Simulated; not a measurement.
# CH3N2 (charge +1): two geometries relaxed

Aim: relax the geometries before and after the shift of H5 from N3 to C2, and see whether they are two minima and how far apart in energy. SMILES of the start: [NH+]#CN.

Program: an electronic-structure code. Level of theory: RKS B3LYP/def2-SVP. These are calculated values, not measurements.

## Step 1: Starting point

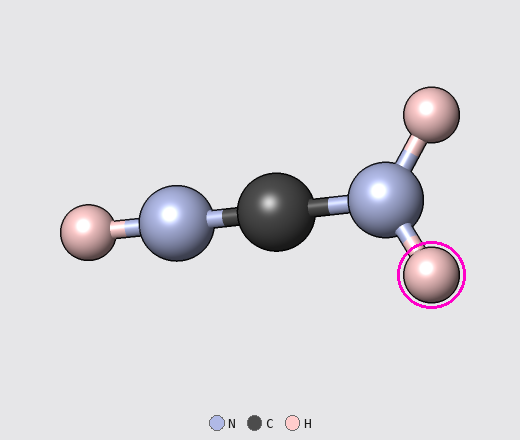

Start, viewed from a chosen angle; nitrogen light blue, carbon dark grey, hydrogen pink. Ringed: H5.

Structure file:

```xyz
6

N    -0.9749   -0.6809   -0.7554
C    -0.1751   -0.1251   -0.1340
N     0.6953    0.4959    0.5305
H    -1.6641   -1.2045   -1.2534
H     1.6821    0.2652    0.4502
H     0.4366    1.2494    1.1621
```

## Step 2: End point A

File input.yaml:

```yaml
crystal:
  periodic: [false, false, false]
  atoms:
    - { symbol: "N", position_ang: [-0.97487, -0.68088, -0.75537] }
    - { symbol: C, position_ang: [-0.17512, -0.12513, -0.13398] }
    - { symbol: "N", position_ang: [0.69529, 0.49588, 0.53046] }
    - { symbol: H, position_ang: [-1.66405, -1.20447, -1.25342] }
    - { symbol: H, position_ang: [1.68214, 0.26521, 0.45021] }
    - { symbol: H, position_ang: [0.43661, 1.24939, 1.1621] }
total_charge: 1
basis:
  gaussian: { orbitals: def2-SVP }
hamiltonian:
  xc: b3lyp
relax:
  f_tol: 0.02
  max_steps: 50
```

Command:

```bash
dft run input.yaml --threads 1 --pin off --max-ram 2048MiB --backend cpu --events-out ev --progress --plain --runs-dir out
```

The log of the run, shortened:

```text
Warning: RAYON_NUM_THREADS=1 ignored (pool sized by the plan → 1); use --threads N
[...]
Functional definition: B3LYP
[...]
646 factors; integrals over basis functions are off by at most 2.6e-4 eV
[...]
mean field -4054.48239565 eV, -148.9994798133 hartree, gradient 3.8e-5 eV, S^2 0.000000; 0 other end points of the search recorded, 0 dependent functions left out
[...]
reference -4054.48256720 eV, -148.9994861175 hartree; 11, 11 occupied and 46, 46 virtual orbitals, 646 factors
relax step   1: F+E_penalty+E_count = -4054.48239565 eV  Δ(F+E_penalty+E_count) = +0.000e0 eV  max|allowed force component| = 1.241e0 eV/Å  Δτ_max = 0.0000 Å  (23 SCF iters, accepted)
[...]
relax step   4: F+E_penalty+E_count = -4054.51613818 eV  Δ(F+E_penalty+E_count) = -1.816e-4 eV  max|allowed force component| = 2.464e-1 eV/Å  Δτ_max = 0.0302 Å  (24 SCF iters, accepted)
[...]
relax step   5: F+E_penalty+E_count = -4054.51874508 eV  Δ(F+E_penalty+E_count) = -2.607e-3 eV  max|allowed force component| = 6.364e-3 eV/Å  Δτ_max = 0.0265 Å  (24 SCF iters, accepted)
646 factors; integrals over basis functions are off by at most 2.7e-4 eV
mean field -4054.51874508 eV, -149.0008156301 hartree, gradient 1.3e-5 eV, S^2 0.000000; 1 other end points of the search recorded, 0 dependent functions left out
[...]
reference -4054.51891769 eV, -149.0008219736 hartree; 11, 11 occupied and 46, 46 virtual orbitals, 646 factors
Total energy: -4054.51891769 eV, -149.0008219736 hartree
Atom 0 at    -0.980677    -0.700795    -0.748939 Å, force     0.001865     0.004922     0.006364 eV/Å
Atom 1 at    -0.181465    -0.130063    -0.139310 Å, force     0.002850    -0.000362    -0.000064 eV/Å
Atom 2 at     0.708364     0.507022     0.537960 Å, force    -0.001674     0.001660     0.001614 eV/Å
Atom 3 at    -1.684830    -1.207294    -1.276347 Å, force    -0.000979    -0.003325    -0.004371 eV/Å
Atom 4 at     1.700083     0.268350     0.453315 Å, force    -0.000750    -0.003132    -0.003209 eV/Å
Atom 5 at     0.438525     1.262780     1.173321 Å, force    -0.001313     0.000238    -0.000333 eV/Å
Dipole moment:     0.040170     0.027395     0.034335 e Å
```

Run time: 6 s. Hardware: 1 thread of Arm Neoverse V2, shared host; peak memory 0.1 GiB.

The steps of the relaxation:

| step | energy from step 1 (eV) | largest force component (eV/Å) |
| --- | --- | --- |
| 1 | 0.0000 | 1.2411 |
| 2 | -0.0336 | 0.3483 |
| 3x | -0.0302 | 0.2060 |
| 4 | -0.0337 | 0.2464 |
| 5 | -0.0363 | 0.0064 |

Step 1 is the start. 1 step was tried and not accepted (3; marked x where the table lists them).

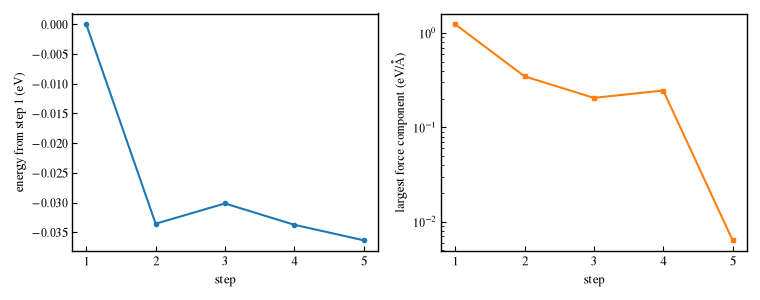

Energy and largest force along the relaxation.

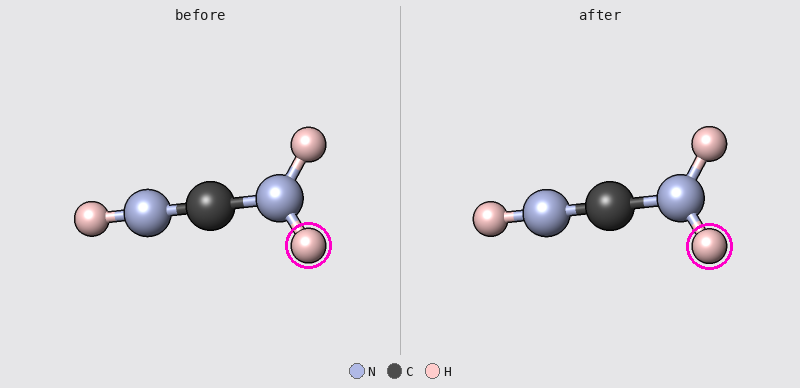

The structure before (left) and after (right), drawn at the same scale.

After: Bond lengths: N1–C2 1.156 Å, C2–N3 1.287 Å, N1–H4 1.015 Å, N3–H5 1.024 Å, N3–H6 1.024 Å. Angles: N1–C2–N3 179.9°, C2–N1–H4 179.4°, C2–N3–H5 120.7°, C2–N3–H6 120.7°, H5–N3–H6 118.6°.

## Step 3: End point B

The second end starts from a geometry with the move made by hand.

input.yaml: that of step 2 with these lines changed.

```diff
@@ -7,3 +7,3 @@
     - { symbol: H, position_ang: [-1.66405, -1.20447, -1.25342] }
-    - { symbol: H, position_ang: [1.68214, 0.26521, 0.45021] }
+    - { symbol: H, position_ang: [0.31681, -0.75943, 0.60343] }
     - { symbol: H, position_ang: [0.43661, 1.24939, 1.1621] }
```

Command:

```bash
dft run input.yaml --threads 1 --pin off --max-ram 2048MiB --backend cpu --events-out ev --progress --plain --runs-dir out
```

The log of the run, shortened:

```text
Warning: RAYON_NUM_THREADS=1 ignored (pool sized by the plan → 1); use --threads N
[...]
[... 1 set-up line as earlier in the session ...]
[...]
646 factors; integrals over basis functions are off by at most 3.4e-4 eV
[...]
mean field -4050.21442163 eV, -148.8426346610 hartree, gradient 3.6e-5 eV, S^2 0.000000; 0 other end points of the search recorded, 0 dependent functions left out
[...]
reference -4050.21458299 eV, -148.8426405908 hartree; 11, 11 occupied and 46, 46 virtual orbitals, 646 factors
relax step   1: F+E_penalty+E_count = -4050.21442163 eV  Δ(F+E_penalty+E_count) = +0.000e0 eV  max|allowed force component| = 5.189e0 eV/Å  Δτ_max = 0.0000 Å  (25 SCF iters, accepted)
[...]
relax step   3: F+E_penalty+E_count = -4052.20142186 eV  Δ(F+E_penalty+E_count) = -1.049e0 eV  max|allowed force component| = 3.703e0 eV/Å  Δτ_max = 0.1962 Å  (30 SCF iters, accepted)
[...]
646 factors; integrals over basis functions are off by at most 6.6e-4 eV
mean field -4054.51874387 eV, -149.0008155856 hartree, gradient 1.5e-5 eV, S^2 0.000000; 1 other end points of the search recorded, 0 dependent functions left out
[...]
reference -4054.51891500 eV, -149.0008218745 hartree; 11, 11 occupied and 46, 46 virtual orbitals, 646 factors
Total energy: -4054.51891500 eV, -149.0008218745 hartree
Atom 0 at    -1.145796    -0.686627    -0.925250 Å, force    -0.004592    -0.001778    -0.003038 eV/Å
Atom 1 at    -0.397647    -0.266168    -0.150942 Å, force     0.009723     0.005089     0.010108 eV/Å
Atom 2 at     0.436868     0.202052     0.710035 Å, force    -0.005522    -0.004838    -0.005629 eV/Å
Atom 3 at    -1.808503    -1.057229    -1.599369 Å, force     0.003955     0.002083     0.002774 eV/Å
Atom 4 at     1.103634    -0.416627     1.180050 Å, force    -0.006553     0.011711    -0.003801 eV/Å
Atom 5 at     0.446114     1.199960     0.938696 Å, force     0.002989    -0.012268    -0.000413 eV/Å
Dipole moment:     0.036032     0.020838     0.041777 e Å
```

Wall time 12 s (1 thread of Arm Neoverse V2, shared host); peak memory 0.1 GiB.

The steps of the relaxation:

| step | energy from step 1 (eV) | largest force component (eV/Å) |
| --- | --- | --- |
| 1 | 0.0000 | 5.1893 |
| 2 | -0.9376 | 4.0752 |
| 3 | -1.9870 | 3.7025 |
| 4 | -3.0842 | 2.7485 |
| 5 | -3.7440 | 1.6241 |
| 6 | -4.1277 | 0.6772 |
| 7 | -4.2972 | 0.5183 |
| 8 | -4.3033 | 0.3014 |
| 9x | -4.3032 | 0.2883 |
| 10 | -4.3041 | 0.0301 |
| 11 | -4.3043 | 0.0123 |

Step 1 is the start. 1 step was tried and not accepted (9; marked x where the table lists them).

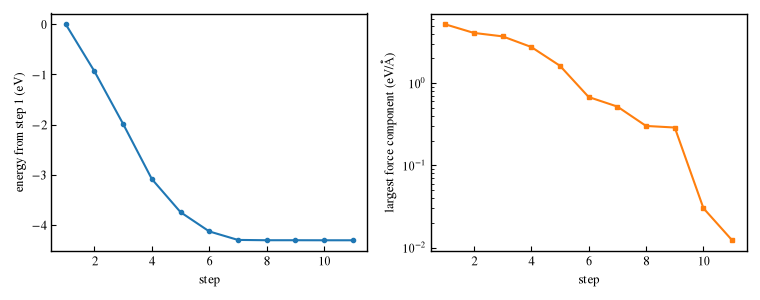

Energy and largest force along the relaxation.

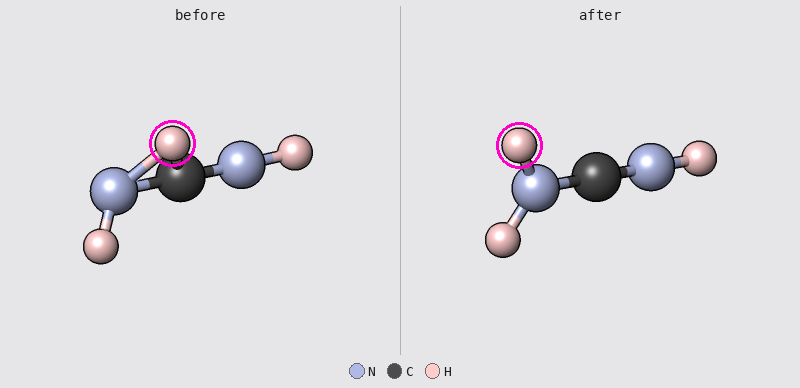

The structure before (left) and after (right), drawn at the same scale.

After: Bond lengths: N1–C2 1.156 Å, C2–N3 1.287 Å, N1–H4 1.015 Å, N3–H5 1.024 Å, N3–H6 1.024 Å. Angles: N1–C2–N3 179.9°, C2–N1–H4 179.5°, C2–N3–H5 120.6°, C2–N3–H6 120.6°, H5–N3–H6 118.7°.

Pairs that crossed the distance rule for bonds on the way: came closer N3–H5; moved apart C2–H5.

## Step 4: Outcome

```
                           quantity                    value
                              end A  3 moves, 0.036 eV lower
                              end B  9 moves, 4.304 eV lower
largest difference between the ends                   0.00 Å
            end B relative to end A                +0.000 eV
```

**Reading.** Both starts fell into the same minimum (no atom differs by more than 0.00 Å), so from this start no second minimum was found and no band was run; another arrangement could still be one.
